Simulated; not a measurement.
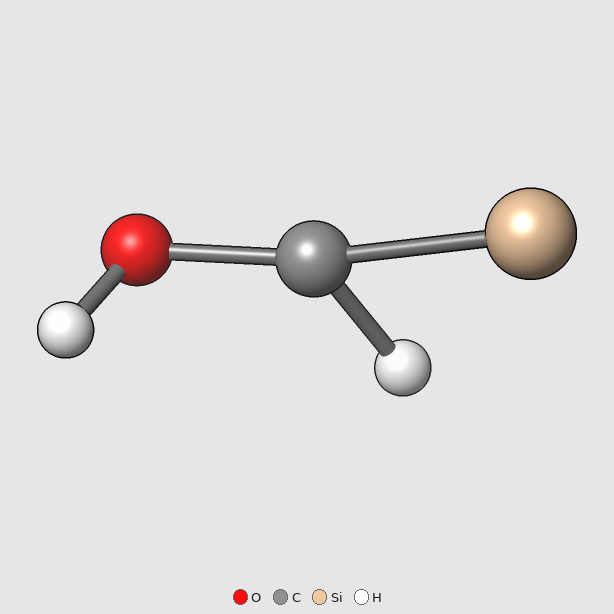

The computed structure is the end point of a PBE0-D4/def2-TZVP optimisation. No frequency run is at hand to confirm it as a minimum. Level of theory: RKS PBE0-D4/def2-TZVPP.

What is the HOMO energy (Kohn–Sham orbital)?

Answer. −6.46 eV.

What is the LUMO energy (Kohn–Sham orbital)?

Answer. −1.35 eV.

Run time: the PBE0-D4/def2-TZVPP run behind this (5 atoms in its input) took 1.3 s of wall time on 2 threads of Arm Neoverse V2. The host was shared, and the program was a development build.
